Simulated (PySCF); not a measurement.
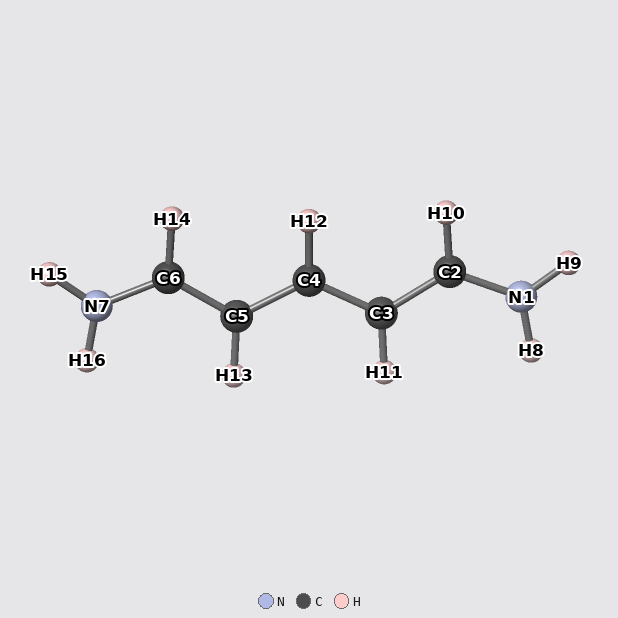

Atoms carry their numbers in the input. Charge +1, singlet. The computed structure is the end point of a PBE0-D3(BJ)/def2-SVP optimisation. No frequency run is at hand to confirm it as a minimum.

Estimate the angles C3–C4–C5, C3–C4–H12, C2–C3–C4, C4–C3–H11, C2–C3–H11, N1–C2–C3, C3–C2–H10, N1–C2–H10, C2–N1–H9, C2–N1–H8.

```csv
angle,degrees
C3–C4–C5,125.6
C3–C4–H12,117.2
C2–C3–C4,120.5
C4–C3–H11,119.8
C2–C3–H11,119.7
N1–C2–C3,125.7
C3–C2–H10,119.1
N1–C2–H10,115.2
C2–N1–H9,121.3
C2–N1–H8,121.5
```

Timing: the PBE0-D3(BJ)/def2-SVP geometry optimisation behind this (16 atoms in its input) took 53 s of wall time on one thread (processor not recorded).
